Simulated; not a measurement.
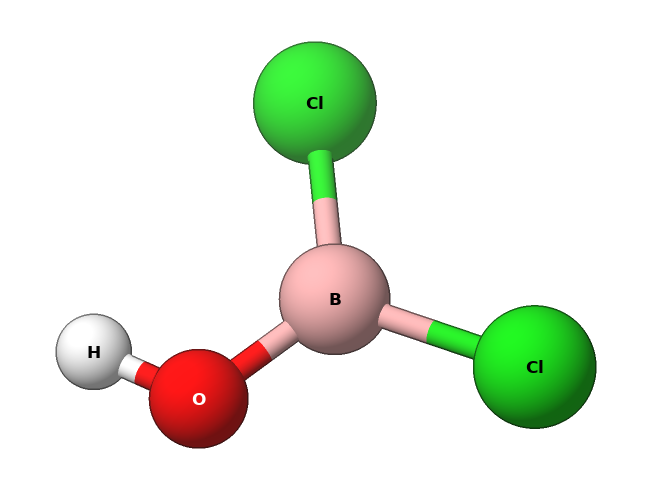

Rendered structure (ball-and-stick style).

Description:

It has 5 atoms: 1 boron, 2 chlorine, 1 hydrogen and 1 oxygen (BCl₂HO). This geometry has Cs symmetry. All atoms lie on one plane. Coordination: 1 B trigonal planar; 1 O bent.

The parts below concern this one geometry. Atoms keep their numbers from picture to picture. Computed geometry: PBE0-D4/def2-TZVP optimisation.

Shape

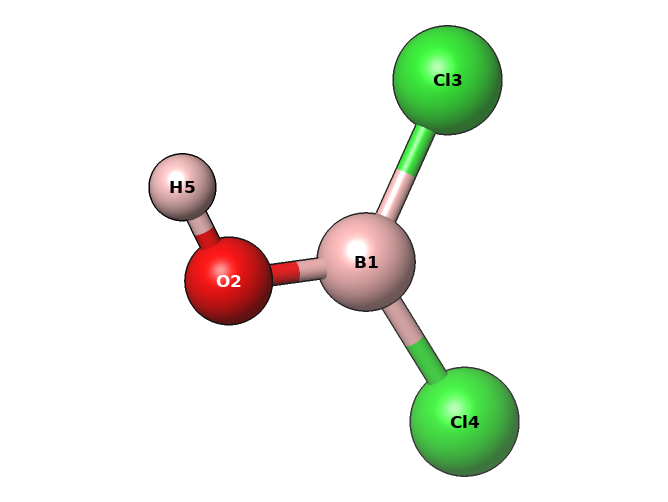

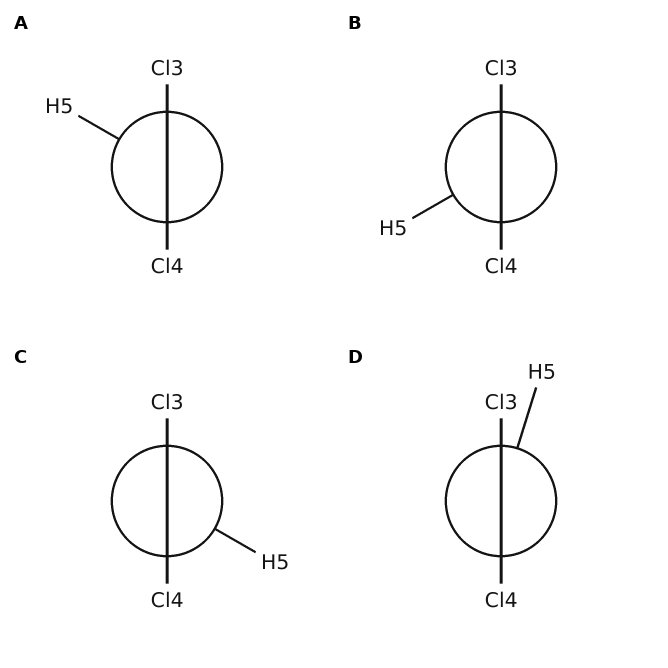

Distant atoms are faded towards the background colour. Bonds that would overlap in a projection are set slightly apart.

> Which Newman projection shows the view along B1–O2, with B1 in front?

D. The torsion angle Cl3–B1–O2–H5 is 0°, synperiplanar (eclipsed).

Vibrations

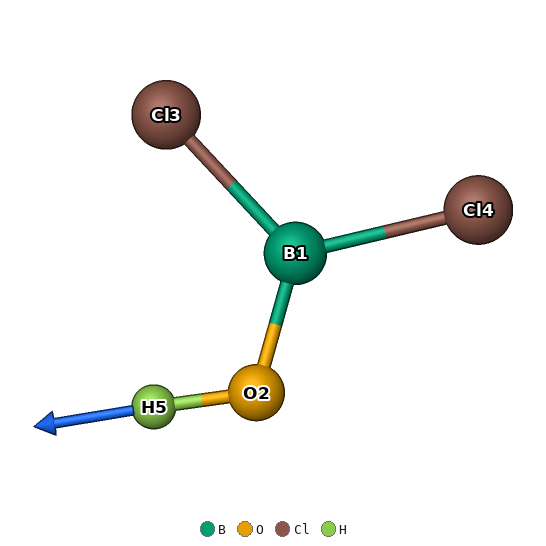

The arrows show one normal mode. Harmonic vibrations computed with RKS PBE0-D4/def2-TZVP at a stationary point of the same level.

> Describe the motion.

Mostly O–H stretching.

> At what wavenumber does it lie?

3870 cm⁻¹; it is mode 9 of 9 counted from the lowest.

Charges

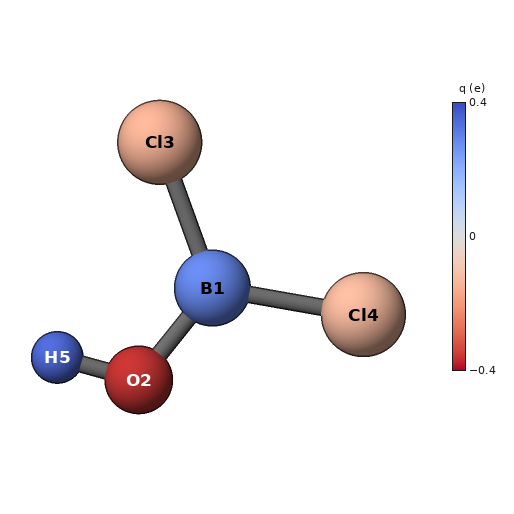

Atoms are coloured by their Mulliken charges. Method: RKS PBE0-D4/def2-TZVP.

Give the Mulliken charges atom by atom.

```tsv
atom	value (e)
B1	0.28
O2	−0.36
Cl3	−0.14
Cl4	−0.13
H5	0.34
```

Dipole moment

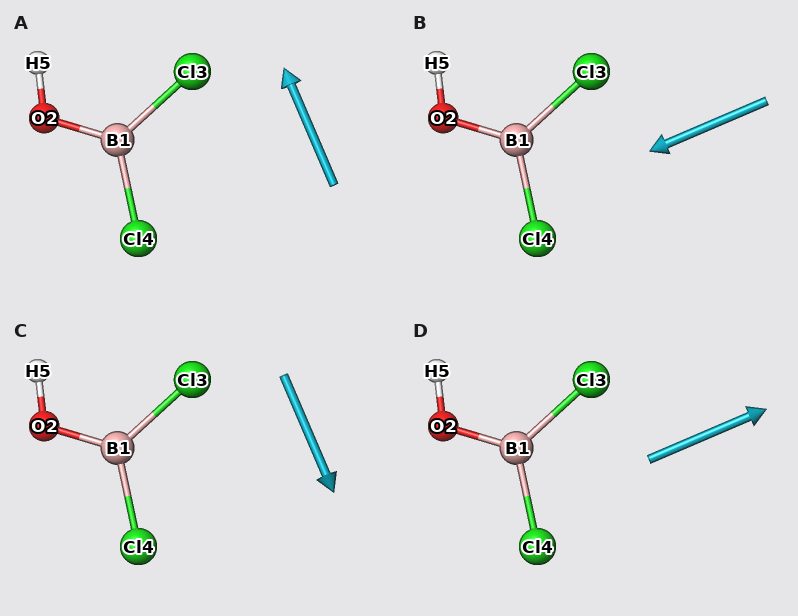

The same molecule four times, each with an arrow. Level of theory: RKS PBE0-D4/def2-TZVP.

> Which arrow points along the dipole moment, from the negative to the positive end?

A. The dipole moment is 1.80 D; it points from the side of Cl4 to the side of H5 (the outermost atoms at the two ends).

Thermal motion

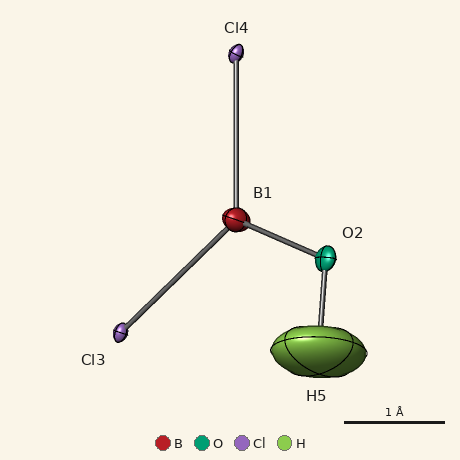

Displacement ellipsoids at the 50 % level, enlarged 2 times, from the internal vibrations of the free molecule (harmonic, no overall translation or rotation; no half-axis is drawn under 0.075 Å). Vibrations computed with RKS PBE0-D4/def2-TZVP. Temperature: 200 K.

> Which atom moves most?

H5, with U_eq = 0.0183 Å².

> Does H5 move more along its bond or across it?

Across it: the root-mean-square amplitude is 0.077 Å along the bond and up to 0.168 Å across, since bending and torsion are softer than stretching.

List U_eq and the three principal root-mean-square amplitudes for each kind of atom.

| atom | U_eq (Å²) | rms amplitudes (Å) |
| --- | --- | --- |
| B1 | 0.0020 | 0.039, 0.043, 0.052 |
| O2 | 0.0013 | 0.017, 0.041, 0.043 |
| Cl3 | 0.00050 | 0.005, 0.020, 0.032 |
| Cl4 | 0.00049 | 0.005, 0.020, 0.032 |
| H5 | 0.0183 | 0.075, 0.145, 0.168 |

Mulliken values depend strongly on the basis set and can even reverse the polarity of a bond.

Wall time of the runs with 5 atoms in the input: PBE0-D4/def2-TZVP relaxation, 18 s; PBE0-D4/def2-TZVP vibrational analysis, 60 s. They ran on 4 threads of Intel Xeon at 2.5 GHz. Launch command: `dft run in.yaml --threads 4 --pin off --events-out ev --progress --plain --max-ram 9574MiB`. Each time covers all that its run computed. The hosts were shared with other jobs. The program was a development build.
